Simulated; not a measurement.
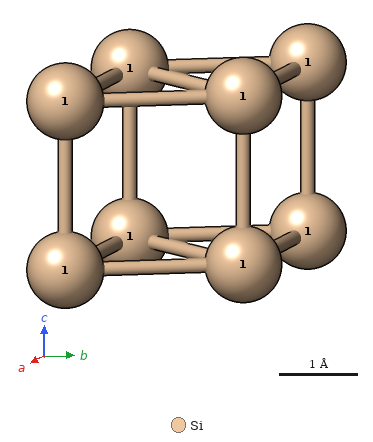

*The structure (ball-and-stick view of the cell of the calculation, seen slightly off an axis; atoms are numbered from 1 in the order of the input).*

Near neighbours in the crystal (not all of them lie inside the picture): Si has 8 Si at 2.23 to 2.34 Å.

## Run report: Si, single-point calculation

System: Si (P6/mmm, 1 atom in the cell).
Method: DFT, PBE, plane waves, PAW.

**The input**
```yaml
crystal:
  lattice:
    - [2.3375225675, 0.0, 0.0]
    - [-1.1687612837, 2.0243539253, 0.0]
    - [0.0, 0.0, 2.2291489091]
  atoms:
    - { symbol: Si, position: [0.0, 0.0, 0.0] }
kpoints:
  mp_grid: { grid: [16, 16, 15] }
scf:
  occupations: { method: fermi_dirac, width: 0.08 }
  max_iter: 75
hamiltonian:
  xc: pbe
  pseudopotential: { kind: paw }
output:
  forces: true
  stress: true
  eigenvalues: true
  populations: true
```

Run on 1 thread of Intel Xeon (Granite Rapids), 32 GiB of memory available, shared host.

Command:
```bash
dft run input.yaml --threads 1 --pin off --max-ram 2048MiB --backend cpu --events-out ev --progress --plain --runs-dir out
```

**What the program printed**
```
Error: YAML parse error: error: line 15 column 3: unknown field `pseudopotential`, expected one of xc, dispersion, noncollinear_xc, pseudopotentials, hubbard, deformation_potential_offset, integrals
  --> <input>:15:3
   |
13 | hamiltonian:
14 |   xc: pbe
15 |   pseudopotential: { kind: paw }
   |   ^ unknown field `pseudopotential`, expected one of xc, dispersion, noncollinear_xc, pseudopotentials, hubbard, deformation_potential_offset, integrals
16 | output:
17 |   forces: true
   |
```

**What the run reported**

```json
{"quantity": "outcome", "value": "refused by the program"}
{"quantity": "space group (tolerance 0.01 Å)", "value": "P6/mmm (191)"}
```

The input was spoiled on purpose: a misspelt key (`hamiltonian.pseudopotentials`). The program refused the input: “YAML parse error: error: line 15 column 3: unknown field `pseudopotential`, expected one of xc, dispersion, noncollinear_xc, pseudopotentials, hubbard, deformation_potential_offset, integrals --> <input>:15:3 | 13 | hamiltonian: 14 | xc: pbe 15 | pseudopotential: { kind: paw } | ^ unknown field `pseudopotential`, …”

Time and hardware: the run behind this lasted 0.02 s of wall time on one thread of Intel Xeon 6975P-C (Granite Rapids). The machine was shared, so the time is rough. The program was a development build.
